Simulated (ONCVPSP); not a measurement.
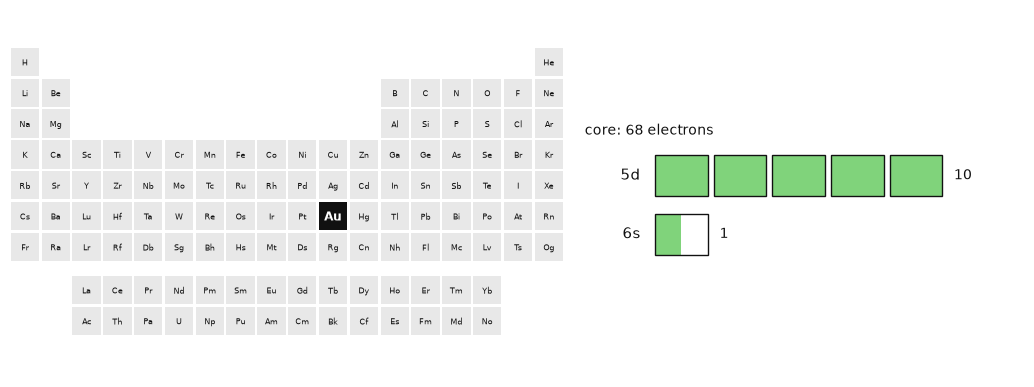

Fig. 1: Left, the place of gold in the periodic table; right, the valence shells of the reference configuration: a box for each of the 2l + 1 orbitals, shaded by the share of the shell that is filled, with the electron count at the right.

Pseudopotential generation, with input and output: Au

Gold (Au, Z = 79), core [Xe] 4f14, reference valence 5d10 6s1, valence charge 11. Level asked for: ONCV potential, LDA (Perdew-Wang 92), scalar-relativistic, made with ONCVPSP 4.0.1.

**Input**
```
# ATOM AND REFERENCE CONFIGURATION
# atsym  z   nc   nv     iexc    psfile
  Au 79.00   12    2  -001012      upf
#
#   n    l    f
    1    0    2.00
    2    0    2.00
    2    1    6.00
    3    0    2.00
    3    1    6.00
    3    2   10.00
    4    0    2.00
    4    1    6.00
    4    2   10.00
    4    3   14.00
    5    0    2.00
    5    1    6.00
    5    2   10.00
    6    0    1.00
#
# PSEUDOPOTENTIAL AND OPTIMIZATION
# lmax
    2
#
#   l,   rc,      ep,       ncon, nbas, qcut
    0    2.25    0.00    4    8    3.60
    1    1.75    0.14    3    6    5.00
    2    2.05    0.00    4    9    6.90
#
# LOCAL POTENTIAL
# lloc, lpopt,  rc(5),   dvloc0
    4    4    1.65    0.00
#
# VANDERBILT-KLEINMAN-BYLANDER PROJECTORs
# l, nproj, debl
    0    1    3.50
    1    3    1.60
    2    2    3.40
#
# MODEL CORE CHARGE
# icmod, fcfact, rcfact
    3    3.25    1.25
#
# LOG DERIVATIVE ANALYSIS
# epsh1, epsh2, depsh
   -2.00    5.00    0.02
#
# OUTPUT GRID
# rlmax, drl
    6.00    0.01
#
# TEST CONFIGURATIONS
# ncnf
    4
# nvcnf
#   n    l    f
    2
    5    2   10.00
    6    0    0.00
#
    2
    5    2    9.00
    6    0    0.00
#
    2
    5    2    8.00
    6    0    0.00
#
    3
    5    2   10.00
    6    0    0.00
    6    1    1.00
#
```

Launched with:
```bash
oncvpsp.x < Au.dat > Au.out
```

**Log (extracts)**
```
ONCVPSP  (Optimized Norm-Conservinng Vanderbilt PSeudopotential)
scalar-relativistic version 4.0.1

#   n    l    f        energy (Ha)
    1    0    2.00    -2.9665394E+03
    2    0    2.00    -5.2345781E+02
    2    1    6.00    -4.5265582E+02
    3    0    2.00    -1.2353693E+02
    3    1    6.00    -1.0300644E+02
    3    2   10.00    -8.1053434E+01
    4    0    2.00    -2.6789324E+01
    4    1    6.00    -2.0056086E+01
    4    2   10.00    -1.1975378E+01
    4    3   14.00    -2.9980874E+00
    5    0    2.00    -3.9974981E+00
    5    1    6.00    -2.2071868E+00
    5    2   10.00    -2.6150086E-01
    6    0    1.00    -2.2354007E-01

Reference configufation results
  iterations    29
  all-electron total energy (Ha)   -1.90013644D+04

Begin loop to  construct optimized pseudo wave functions
and semi-local pseudopoentials for all angular momenta

Calculating optimized projector #   1

 for l=   0

    Fraction of norm inside rc  0.319422
    Optimizing pswf for qcut=   3.60 a_B^-1,  ecut=   6.49 Ha
    Residual kinetic energy error=  6.98D-05 Ha
 ERROR pspot:  first pseudo wave function has node,          program will stop
 ERROR pspot: try changing psp parameters for this l
```

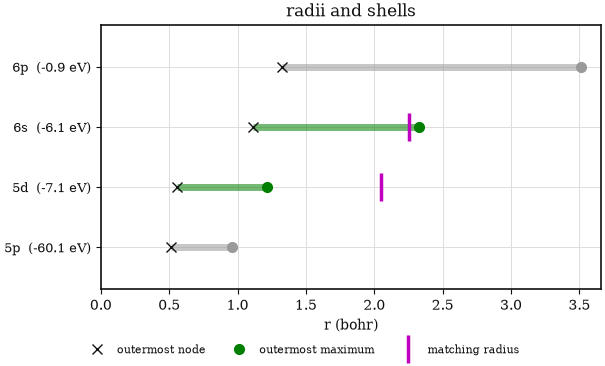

Fig. 2: Outer shells of the all-electron reference atom: each bar runs from the outermost node (or the nucleus) to the outermost maximum of u(r); the tick is the radius chosen for the pseudo-wave. Shells without a tick have no pseudo-wave of their own. Levels, nodes and maxima are from ld1.x, scalar-relativistic.

- Radii against the shells: 5d: 2.05 bohr, outside the maximum; 6s: 2.25 bohr, between node and maximum.

**Outcome**

| quantity | value |
| --- | --- |
| outcome | ended with an error |
| hardware | 1 CPU thread, shared host |

**What went wrong**

The generator stopped with the message “ERROR pspot: first pseudo wave function has node, program will stop”. In words: the optimised pseudo-wave of the first projector has a node, so the radial equation cannot be inverted for a potential. It was at work on the s channel when it stopped.

Timing: the ONCVPSP run behind this lasted 0.34 s of wall time on one thread (processor not recorded).
